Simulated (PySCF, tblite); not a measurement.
# C4H10O: protonation, NMR shifts

What do calculations give for the protonation, NMR shifts of C4H10O (`CCCCO`)?

Programs: tblite 0.8.0 and PySCF 2.14.0, with routines of our own; each step states its level. All values are computed. Atoms count from 0.

## Step 1: The starting structure

15 atoms, charge 0, multiplicity 1; geometry from: start built from the parent or by distance geometry.

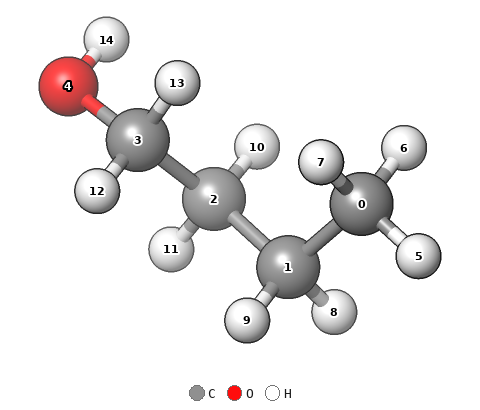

The starting geometry (carbon grey, oxygen red, hydrogen white).

## Step 2: Optimising the geometry with GFN2-xTB

What the job is given:

```
{"job": {"kind": "relax", "xc": "GFN2-xTB", "basis": "xTB"}, "charge": 0, "multiplicity": 1}
C     -1.591200     0.143300     0.858500
C     -0.942200    -0.745900    -0.178500
C      0.606700    -0.619800    -0.176100
C      1.063800     0.774300    -0.660300
O      2.482300     0.762200    -0.722800
H     -2.692300    -0.062700     0.889600
H     -1.197700    -0.007200     1.854800
H     -1.473800     1.214600     0.611500
H     -1.171100    -1.802500     0.081300
H     -1.350300    -0.553600    -1.146400
H      0.997400    -0.835600     0.805500
H      1.000200    -1.381900    -0.847500
H      0.651600     1.003700    -1.611100
H      0.776900     1.547100     0.048000
H      2.830900     0.580000     0.149500
```

Started as:

```bash
OMP_NUM_THREADS=1 python redox_run.py task.json out
```

This one command runs all jobs of the session in turn.

The log of the run:

```text
step      E/eV     max force
  0    -482.10421    2.035
  1    -482.20641    0.398
  2    -482.21563    0.331
  3    -482.22436    0.211
  4    -482.22894    0.171
  5    -482.23360    0.155
  6    -482.23560    0.132
  7    -482.23669    0.097
  8    -482.23739    0.074
  9    -482.23801    0.060
 10    -482.23843    0.064
 11    -482.23874    0.059
 12    -482.23899    0.036
 13    -482.23917    0.036
 14    -482.23928    0.022
 15    -482.23936    0.025
 16    -482.23945    0.023
 17    -482.23956    0.028
 18    -482.23966    0.029
 19    -482.23976    0.028
 20    -482.23986    0.023
 21    -482.23996    0.026
 22    -482.24005    0.022
 23    -482.24012    0.023
 24    -482.24017    0.023
 25    -482.24022    0.018
 26    -482.24026    0.016
 27    -482.24030    0.019
 28    -482.24033    0.022
 29    -482.24038    0.022
 30    -482.24043    0.020
 31    -482.24048    0.022
 32    -482.24053    0.019
 33    -482.24057    0.019
 34    -482.24062    0.022
 35    -482.24065    0.021
 36    -482.24069    0.017
 37    -482.24073    0.017
 38    -482.24076    0.015
 39    -482.24079    0.015
 40    -482.24080    0.012
 41    -482.24082    0.012
 42    -482.24084    0.014
 43    -482.24086    0.010
```

Step by step: (not every step is listed)

```
step  energy from step 0 (eV)  largest force (eV/Å)
   0                   0.0000                2.0353
   1                  -0.1022                0.3983
   2                  -0.1114                0.3312
   3                  -0.1201                0.2115
   4                  -0.1247                0.1706
   5                  -0.1294                0.1548
   6                  -0.1314                0.1320
   7                  -0.1325                0.0973
   8                  -0.1332                0.0738
  11                  -0.1345                0.0594
  14                  -0.1351                0.0217
  17                  -0.1353                0.0282
  20                  -0.1356                0.0234
  23                  -0.1359                0.0226
  26                  -0.1360                0.0162
  29                  -0.1362                0.0222
  32                  -0.1363                0.0185
  35                  -0.1364                0.0214
  38                  -0.1365                0.0154
  39                  -0.1366                0.0148
  40                  -0.1366                0.0117
  41                  -0.1366                0.0117
  42                  -0.1366                0.0139
  43                  -0.1366                0.0099
```

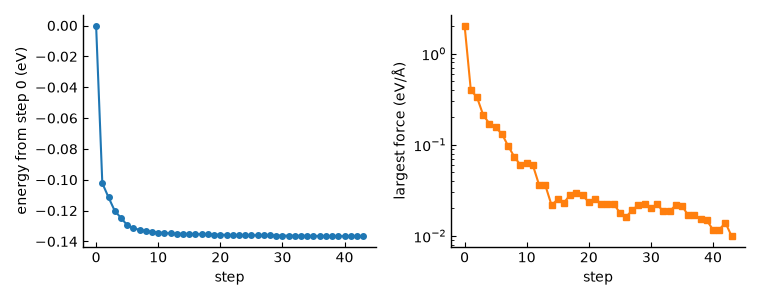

Energy and largest force along the relaxation.

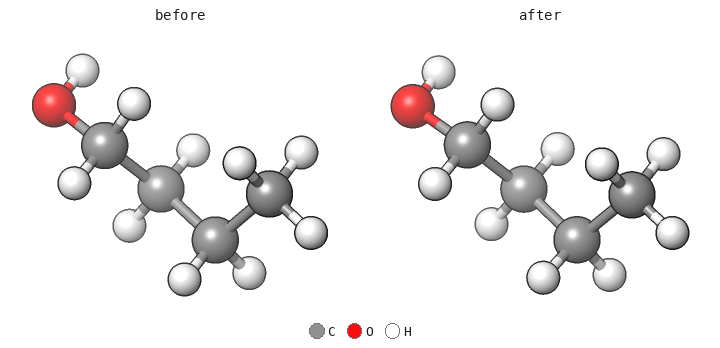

Before and after, at one scale.

Close pairs (by a distance rule), those that changed most:

```
  bond  before (Å)  after (Å)  change (Å)
 C0–H5       1.121      1.087      -0.033
C3–H12       1.061      1.093      +0.031
 C1–C2       1.554      1.528      -0.026
 C1–H9       1.068      1.092      +0.024
 C1–H8       1.112      1.093      -0.019
 C0–H7       1.106      1.087      -0.019
C2–H10       1.078      1.094      +0.016
 C2–C3       1.545      1.529      -0.016
```

The end geometry stands in the next job.

## Step 3: Harmonic vibrations with GFN2-xTB

What the job is given:

```
{"job": {"kind": "ir", "xc": "GFN2-xTB", "basis": "xTB"}, "charge": 0, "multiplicity": 1}
C     -1.618728     0.144314     0.863214
C     -0.935431    -0.749682    -0.165895
C      0.586698    -0.618614    -0.155140
C      1.078428     0.751103    -0.625524
O      2.479476     0.797134    -0.773655
H     -2.685758    -0.063312     0.892223
H     -1.209785    -0.035562     1.855500
H     -1.485537     1.194900     0.618525
H     -1.191953    -1.790642     0.044630
H     -1.311681    -0.510681    -1.162918
H      0.957959    -0.806589     0.856911
H      1.017830    -1.375396    -0.814603
H      0.675532     0.974143    -1.616365
H      0.748034     1.535488     0.069407
H      2.886088     0.569376     0.069866
```

The log of the run:

```text
mode    cm-1     km/mol
  1      75.7      5.42
  2     115.3      1.23
  3     218.3      0.38
  4     280.4      9.67
  5     335.9     35.30
  6     360.3    120.30
  7     485.0      4.36
  8     787.4      7.25
  9     824.1      8.65
 10     930.2      1.06
 11     963.6      8.02
 12     997.3     18.17
 13    1068.0     91.70
 14    1097.2      8.74
 15    1122.5      6.99
 16    1132.2      5.39
 17    1197.0      3.85
 18    1257.5      5.21
 19    1262.7      7.84
 20    1305.7     12.14
 21    1334.1     54.21
 22    1353.4      1.83
 23    1367.3     17.47
 24    1416.3      1.47
 25    1481.5      0.79
 26    1487.3      0.31
 27    1493.2      0.10
 28    1505.5      2.28
 29    1511.0      2.82
 30    2882.7     62.66
 31    2951.1     25.54
 32    2968.3     30.33
 33    2978.5      9.90
 34    2982.8     73.86
 35    2986.1     60.63
 36    3029.3     55.59
 37    3038.0     46.58
 38    3046.6     34.19
 39    3544.4      5.66
ZPE 353.938  H(298)-E 374.151  G(298)-E 275.527 kJ/mol  S 330.79 J/(mol K)
```

Which atoms move in the most intense modes:

```
cm⁻¹  km/mol                                 atoms
 360   120.3                     H14 46 %, O4 21 %
1068    91.7  H12 22 %, O4 18 %, C3 15 %, H14 13 %
1334    54.2           H14 27 %, H12 23 %, H8 11 %
2883    62.7                              H13 92 %
2983    73.9           H11 34 %, H12 31 %, H9 18 %
2986    60.6            H9 39 %, H11 32 %, H8 21 %
3029    55.6                               H6 87 %
3038    46.6                      H5 73 %, H7 16 %
```

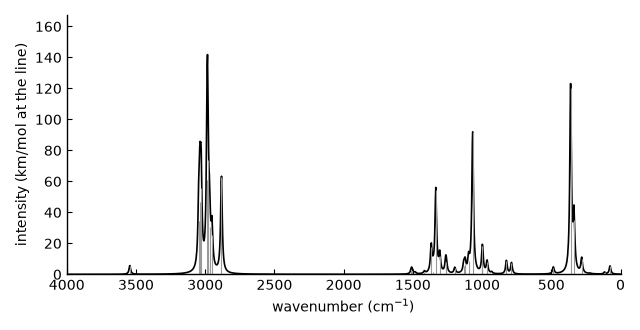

The infrared spectrum from these modes, unscaled. Lines are broadened to a width of 14 cm⁻¹ (Lorentzian).

## Step 4: Relaxing the molecule at PBE0-D3(BJ)/def2-SVP

Settings changed since step 3:

```diff
@@ -1,2 +1,2 @@
-{"job": {"kind": "ir", "xc": "GFN2-xTB", "basis": "xTB"}, "charge": 0, "multiplicity": 1}
+{"job": {"xc": "PBE0", "basis": "def2-SVP", "d3": "d3bj", "grid": 1, "kind": "geom"}, "charge": 0, "multiplicity": 1}
 C     -1.618728     0.144314     0.863214
```

The log of the run:

```text
step   0  E = -233.22333817  max force = 0.013447
step   1  E = -233.22477746  max force = 0.002937
step   2  E = -233.22482051  max force = 0.000336
step   3  E = -233.22482354  max force = 0.000141
optimisation converged
```

Wall time 18 s (1 thread of Arm Neoverse V2, shared host).

Along the way:

```
step  energy from step 0 (eV)  largest force component (eV/Å)
   0                   0.0000                          0.6915
   1                  -0.0392                          0.1510
   2                  -0.0403                          0.0173
   3                  -0.0404                          0.0073
```

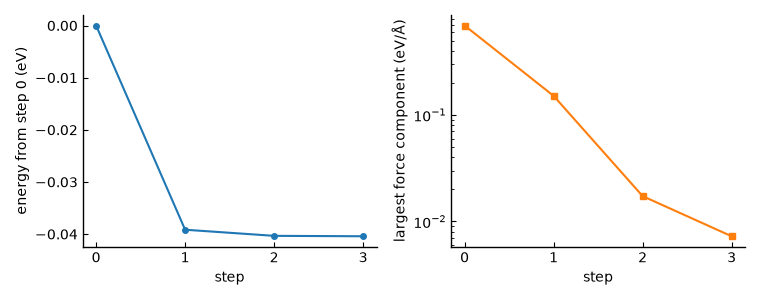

Energy and force, step by step.

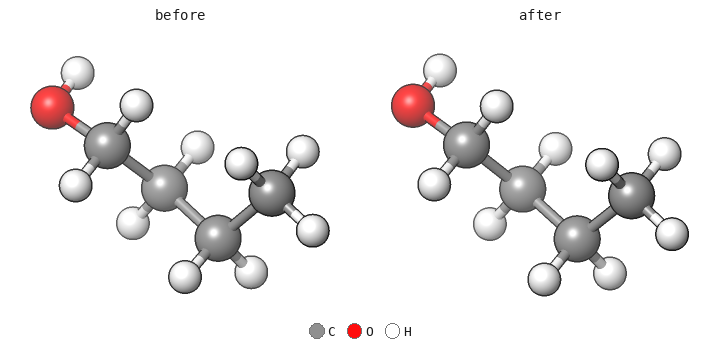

The geometry before (left) and after (right).

Distances of close pairs at the start and the end, largest changes first:

```
  bond  before (Å)  after (Å)  change (Å)
 C0–H6       1.088      1.102      +0.014
 C0–H7       1.087      1.101      +0.014
 C0–H5       1.087      1.101      +0.013
C2–H10       1.094      1.107      +0.013
 C1–H9       1.092      1.105      +0.012
C3–H12       1.093      1.103      +0.010
C2–H11       1.092      1.103      +0.010
 C1–H8       1.093      1.103      +0.010
```

The next job starts from the end point, and lists it.

```
                         at the end point                 value
  point group (found at 0.08 Å tolerance)                    C1
rotational constants (GHz, main isotopes)  12.497, 2.320, 2.150
                        dipole moment (D)                  1.66
```

## Step 5: Harmonic vibrations (C₄H₁₀O): PBE0-D3(BJ)/def2-SVP

What the job is given:

```
{"job": {"xc": "PBE0", "basis": "def2-SVP", "d3": "d3bj", "grid": 2, "kind": "hessian"}, "charge": 0, "multiplicity": 1}
C     -1.641155     0.129463     0.845480
C     -0.924000    -0.753895    -0.166879
C      0.594485    -0.609113    -0.175006
C      1.103461     0.756546    -0.610260
O      2.501141     0.804855    -0.725828
H     -2.723032    -0.072079     0.855582
H     -1.262145    -0.047157     1.865474
H     -1.512088     1.200832     0.627761
H     -1.173914    -1.808751     0.034228
H     -1.312146    -0.545717    -1.179886
H      0.988038    -0.832547     0.835479
H      1.039994    -1.358576    -0.849996
H      0.701928     0.995747    -1.609178
H      0.727627     1.544465     0.073056
H      2.874343     0.605632     0.138982
```

The log of the run:

```text
coarse grid: 11632 points
cycle   1  E = -233.1044887877  dE =  2.912e-01  |g| = 6.210e-01  |ddm| = 3.586e+00
cycle   2  E = -233.0600468633  dE =  4.444e-02  |g| = 8.003e-01  |ddm| = 1.512e+00
cycle   3  E = -233.1843796284  dE = -1.243e-01  |g| = 6.077e-02  |ddm| = 9.295e-01
cycle   4  E = -233.1849807046  dE = -6.011e-04  |g| = 2.953e-02  |ddm| = 7.924e-02
cycle   5  E = -233.1851942750  dE = -2.136e-04  |g| = 3.842e-03  |ddm| = 3.239e-02
cycle   6  E = -233.1851975189  dE = -3.244e-06  |g| = 8.699e-04  |ddm| = 4.416e-03
final grid: 109760 points
cycle   7  E = -233.2247763149  dE = -2.831e-05  |g| = 9.020e-03  |ddm| = 2.818e-02
cycle   8  E = -233.2247632746  dE =  1.304e-05  |g| = 1.195e-02  |ddm| = 1.927e-02
cycle   9  E = -233.2247956578  dE = -3.238e-05  |g| = 8.376e-04  |ddm| = 1.138e-02
cycle  10  E = -233.2247958014  dE = -1.436e-07  |g| = 1.627e-04  |ddm| = 9.910e-04
cycle  11  E = -233.2247958067  dE = -5.319e-09  |g| = 2.955e-05  |ddm| = 1.662e-04
cycle  12  E = -233.2247958069  dE = -2.040e-10  |g| = 9.362e-06  |ddm| = 4.747e-05
cycle  13  E = -233.2247958069  dE = -1.995e-11  |g| = 2.197e-06  |ddm| = 9.482e-06
converged SCF energy = -233.2247958069

mode    cm-1
  1      90.3
  2     127.8
  3     212.3
  4     280.9
  5     320.1
  6     359.5
  7     497.2
  8     752.8
  9     801.6
 10     902.4
 11     956.7
 12     984.4
 13    1095.5
 14    1112.1
 15    1130.4
 16    1156.1
 17    1214.3
 18    1279.1
 19    1302.7
 20    1338.5
 21    1363.3
 22    1393.2
 23    1405.8
 24    1429.2
 25    1459.2
 26    1464.2
 27    1473.8
 28    1479.3
 29    1497.9
 30    3007.1
 31    3027.5
 32    3051.6
 33    3052.4
 34    3092.4
 35    3101.0
 36    3110.5
 37    3142.3
 38    3151.2
 39    3879.6
ZPE 361.849  H(298)-E 382.003  G(298)-E 283.495 kJ/mol  S 330.40 J/(mol K)
```

Wall time 4.7 min (1 thread of Arm Neoverse V2, shared host); peak memory 1.7 GiB.

Zero-point energy 361.85 kJ/mol (xTB gave 353.94).

## Step 6: Single point (C₄H₁₀O): wB97X-D3(BJ)/def2-TZVP

Geometry: PBE0-D3(BJ)/def2-SVP.

Settings changed since step 5:

```diff
@@ -1,2 +1,2 @@
-{"job": {"xc": "PBE0", "basis": "def2-SVP", "d3": "d3bj", "grid": 2, "kind": "hessian"}, "charge": 0, "multiplicity": 1}
+{"job": {"kind": "sp", "xc": "wB97X", "basis": "def2-TZVP", "d3": "d3bj", "grid": 2}, "charge": 0, "multiplicity": 1}
 C     -1.641155     0.129463     0.845480
```

The log of the run:

```text
coarse grid: 11632 points
cycle   1  E = -233.8089386579  dE =  5.199e-01  |g| = 5.876e-01  |ddm| = 2.503e+00
cycle   2  E = -233.8169090029  dE = -7.970e-03  |g| = 6.034e-01  |ddm| = 8.149e-01
cycle   3  E = -233.8752228500  dE = -5.831e-02  |g| = 4.237e-02  |ddm| = 4.051e-01
cycle   4  E = -233.8755956584  dE = -3.728e-04  |g| = 1.561e-02  |ddm| = 4.376e-02
cycle   5  E = -233.8756539868  dE = -5.833e-05  |g| = 4.499e-03  |ddm| = 1.622e-02
cycle   6  E = -233.8756591102  dE = -5.123e-06  |g| = 6.136e-04  |ddm| = 4.299e-03
final grid: 109760 points
cycle   7  E = -233.8645018289  dE = -5.527e-05  |g| = 4.291e-03  |ddm| = 3.551e-02
cycle   8  E = -233.8645027386  dE = -9.096e-07  |g| = 3.901e-03  |ddm| = 6.131e-03
cycle   9  E = -233.8645053861  dE = -2.648e-06  |g| = 4.492e-04  |ddm| = 2.286e-03
cycle  10  E = -233.8645054213  dE = -3.514e-08  |g| = 2.010e-04  |ddm| = 6.355e-04
cycle  11  E = -233.8645054304  dE = -9.144e-09  |g| = 2.397e-05  |ddm| = 2.309e-04
converged SCF energy = -233.8645054304
```

Wall time 11 s (1 thread of Arm Neoverse V2, shared host); peak memory 0.76 GiB.

## Step 7: Optimising the geometry with GFN2-xTB

This step treats C₄H₁₁O+, `CCCC[OH2+]`.

What the job is given:

```
{"job": {"kind": "relax", "xc": "GFN2-xTB", "basis": "xTB"}, "charge": 1, "multiplicity": 1}
C     -1.624900     0.123300     0.840200
C     -0.934700    -0.745200    -0.189900
C      0.611900    -0.616700    -0.171800
C      1.101000     0.771200    -0.630900
O      2.497900     0.801000    -0.714500
H     -2.734000    -0.073800     0.846800
H     -1.261700    -0.041300     1.854500
H     -1.500600     1.209800     0.632800
H     -1.164900    -1.815600     0.033000
H     -1.321500    -0.548400    -1.174600
H      0.981100    -0.836500     0.828600
H      1.031500    -1.365300    -0.850100
H      0.690800     0.998100    -1.592600
H      0.735000     1.542500     0.064200
H      2.866900     0.622600     0.139500
H      3.026100     0.950200    -1.527800
```

The log of the run:

```text
step      E/eV     max force
  0    -482.91319    2.415
  1    -483.05000    1.021
  2    -483.08752    0.658
  3    -483.11061    0.420
  4    -483.12707    0.449
  5    -483.14995    0.521
  6    -483.17937    0.637
  7    -483.21081    0.715
  8    -483.25080    0.490
  9    -483.28130    0.439
 10    -483.30180    0.265
 11    -483.31076    0.270
 12    -483.31718    0.261
 13    -483.32150    0.259
 14    -483.32857    0.197
 15    -483.33342    0.182
 16    -483.33767    0.198
 17    -483.34108    0.173
 18    -483.34495    0.148
 19    -483.34850    0.133
 20    -483.35111    0.127
 21    -483.35274    0.101
 22    -483.35409    0.100
 23    -483.35546    0.091
 24    -483.35682    0.098
 25    -483.35822    0.095
 26    -483.35970    0.129
 27    -483.36112    0.114
 28    -483.36229    0.098
 29    -483.36333    0.091
 30    -483.36463    0.124
 31    -483.36639    0.164
 32    -483.36833    0.136
 33    -483.37003    0.092
 34    -483.37140    0.073
 35    -483.37267    0.113
 36    -483.37403    0.120
 37    -483.37521    0.137
 38    -483.37544    0.158
 39    -483.37663    0.074
 40    -483.37722    0.081
 41    -483.37798    0.069
 42    -483.37840    0.057
 43    -483.37897    0.065
 44    -483.37962    0.089
 45    -483.38046    0.094
 46    -483.38105    0.067
 47    -483.38146    0.043
 48    -483.38179    0.037
 49    -483.38207    0.037
 50    -483.38223    0.022
 51    -483.38230    0.017
 52    -483.38234    0.015
 53    -483.38238    0.017
 54    -483.38243    0.016
 55    -483.38246    0.015
 56    -483.38248    0.014
 57    -483.38251    0.014
 58    -483.38255    0.016
 59    -483.38258    0.015
 60    -483.38261    0.014
 61    -483.38265    0.016
 62    -483.38269    0.015
 63    -483.38272    0.013
 64    -483.38274    0.009
```

Relaxation path: (not every step is listed)

```
step  energy from step 0 (eV)  largest force (eV/Å)
   0                   0.0000                2.4152
   1                  -0.1368                1.0209
   2                  -0.1743                0.6578
   3                  -0.1974                0.4204
   4                  -0.2139                0.4494
   5                  -0.2368                0.5213
   6                  -0.2662                0.6368
   7                  -0.2976                0.7149
   8                  -0.3376                0.4903
  13                  -0.4083                0.2585
  18                  -0.4318                0.1476
  23                  -0.4423                0.0910
  28                  -0.4491                0.0984
  33                  -0.4568                0.0921
  38                  -0.4623                0.1583
  43                  -0.4658                0.0649
  48                  -0.4686                0.0373
  53                  -0.4692                0.0171
  58                  -0.4694                0.0159
  59                  -0.4694                0.0149
  60                  -0.4694                0.0139
  61                  -0.4695                0.0159
  62                  -0.4695                0.0154
  63                  -0.4695                0.0133
  64                  -0.4696                0.0085
```

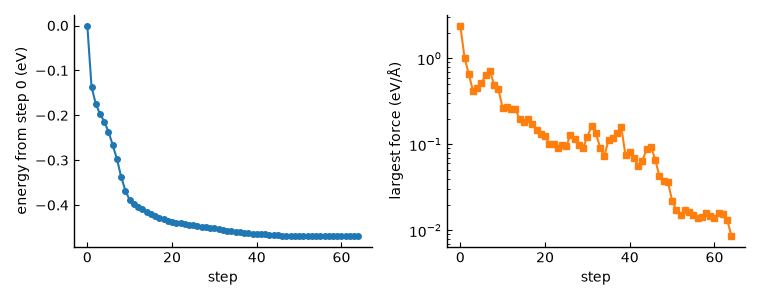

Energy and force, step by step.

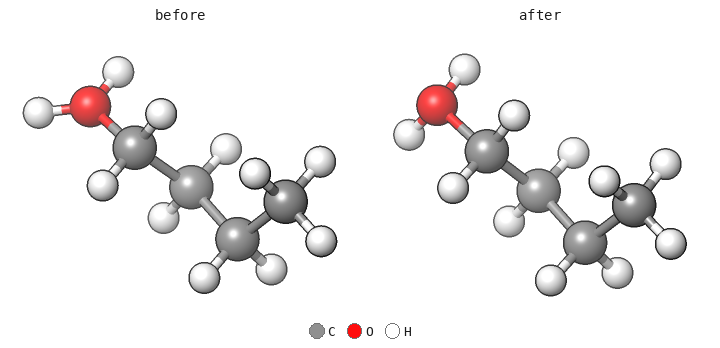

Before and after, at one scale.

Distances of close pairs at the start and the end, largest changes first:

```
  bond  before (Å)  after (Å)  change (Å)
 C3–O4       1.400      1.486      +0.087
 C0–H5       1.126      1.086      -0.041
O4–H14       0.947      0.982      +0.035
 C1–H8       1.117      1.090      -0.028
 C2–C3       1.542      1.514      -0.028
 C0–H7       1.113      1.087      -0.026
C3–H12       1.070      1.091      +0.021
 C1–C2       1.552      1.536      -0.016
```

The next job starts from the end point, and lists it.

## Step 8: Infrared spectrum with GFN2-xTB

What the job is given:

```
{"job": {"kind": "ir", "xc": "GFN2-xTB", "basis": "xTB"}, "charge": 1, "multiplicity": 1}
C     -1.602156     0.121614     0.830849
C     -0.902051    -0.740384    -0.211848
C      0.625332    -0.582426    -0.203153
C      1.025542     0.823085    -0.598450
O      2.499958     0.975745    -0.709366
H     -2.653427    -0.146423     0.873738
H     -1.176961    -0.039549     1.818419
H     -1.543335     1.178974     0.586930
H     -1.126556    -1.788144    -0.014083
H     -1.286721    -0.503571    -1.204196
H      0.994473    -0.813439     0.798529
H      1.049762    -1.301583    -0.908329
H      0.626733     1.098273    -1.575811
H      0.711932     1.561421     0.139438
H      2.915253     0.773993     0.157663
H      2.842009     0.358343    -1.392910
```

The log of the run:

```text
mode    cm-1     km/mol
  1      73.1     10.80
  2     111.1      0.66
  3     220.4      6.27
  4     230.4     80.45
  5     278.2      4.64
  6     328.9      9.74
  7     465.4      8.07
  8     785.0     15.70
  9     816.8     11.66
 10     854.8    144.98
 11     874.8     31.10
 12     895.7    189.83
 13     943.3    110.96
 14     977.0      5.17
 15    1025.3     34.30
 16    1114.3     11.09
 17    1128.1     21.36
 18    1161.8      7.47
 19    1192.4      3.77
 20    1240.0      5.11
 21    1249.7     12.43
 22    1267.2      9.58
 23    1318.8      4.27
 24    1342.8      3.40
 25    1391.5    155.88
 26    1423.4      6.90
 27    1434.9      8.77
 28    1472.5      5.66
 29    1480.8      3.60
 30    1492.7      4.34
 31    1507.3     10.09
 32    2977.9     18.59
 33    2987.3      7.18
 34    3004.6     23.45
 35    3018.7      7.28
 36    3028.3      0.94
 37    3038.7      2.08
 38    3046.1     29.47
 39    3049.1     38.74
 40    3071.5      6.43
 41    3239.1    175.30
 42    3250.1     85.63
ZPE 381.666  H(298)-E 402.790  G(298)-E 302.371 kJ/mol  S 336.81 J/(mol K)
```

The strongest bands and the atoms that carry them (share of the mass-weighted mode):

```
cm⁻¹  km/mol                      atoms
 230    80.5         H15 43 %, H14 39 %
 855   145.0           C3 52 %, O4 33 %
 896   189.8         H14 34 %, H15 17 %
 943   111.0  H5 17 %, C2 16 %, C0 14 %
1392   155.9         H14 41 %, H15 41 %
3049    38.7                    H7 80 %
3239   175.3         H15 71 %, H14 22 %
3250    85.6         H14 73 %, H15 24 %
```

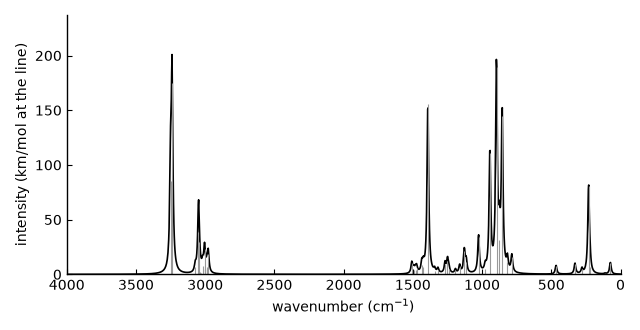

The infrared spectrum from these modes, unscaled. Lines are broadened to a width of 14 cm⁻¹ (Lorentzian).

(Continued in part 2 of 3.)
